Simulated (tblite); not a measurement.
**C5H10OSi: relaxed scan**

System: C5H10OSi.
Method: GFN2-xTB relaxed scan under a harmonic restraint, gas phase (tblite 0.8.0).

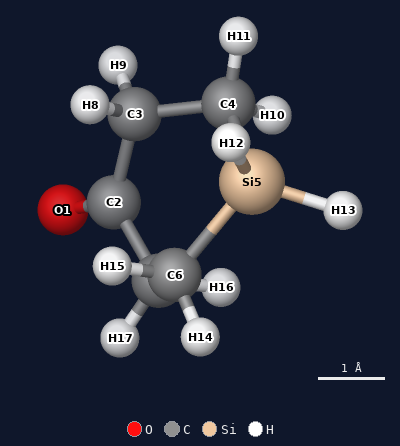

Figure 1. The structure (ball-and-stick view, seen at a tilt; atoms are numbered from 1 in the order of the input). Bond lengths as drawn: C–C 1.51 to 1.53 Å, C–H 1.09 Å, C–O 1.21 Å, C–Si 1.90 Å and H–Si 1.47 Å.

## Input file
```
{"job": {"xc": "GFN2-xTB", "basis": "xTB", "coordinate": [["t", [1, 2, 3, 4], 1.0]], "kind": "drive"}, "charge": 0, "multiplicity": 1}
O      2.425352     0.498438     1.305806
C      1.378530     0.284149     0.742113
C      1.011132    -1.106311     0.275314
C      0.210506    -1.149635    -1.025126
Si    -1.477528    -0.301002    -0.791586
C     -1.077110     0.975780     0.562757
C      0.389145     1.396814     0.478782
H      0.428991    -1.562735     1.082424
H      1.938638    -1.679209     0.188448
H      0.787390    -0.663332    -1.812993
H      0.093847    -2.189454    -1.330225
H     -2.492933    -1.250766    -0.325625
H     -1.907329     0.351465    -2.032489
H     -1.702613     1.863592     0.470147
H     -1.272366     0.567254     1.555278
H      0.606635     1.777842    -0.524268
H      0.609759     2.205536     1.181129
```

The first line tells a small driver script what to run in tblite; the rest is the geometry in Å.

Launch command:
```bash
OMP_NUM_THREADS=1 python <driver script> task.json out
```

## What the program printed
```
point  coordinate     E/eV
  0    -50.800     -587.34620
  1    -37.500     -587.28787
  2    -23.800     -587.27854
  3    -10.300     -587.24258
  4      3.400     -587.22013
  5     17.400     -587.25275
  6     30.900     -587.30712
  7     44.300     -587.36096
  8     57.300     -587.38793
```

## Key numbers

```csv
quantity,value
outcome,converged
hardware,"1 CPU thread, shared host"
wall time,1.7 s
peak memory,0.19 GiB
```

Hardware: one thread of Intel Xeon 6975P-C. The machine was shared with other jobs.
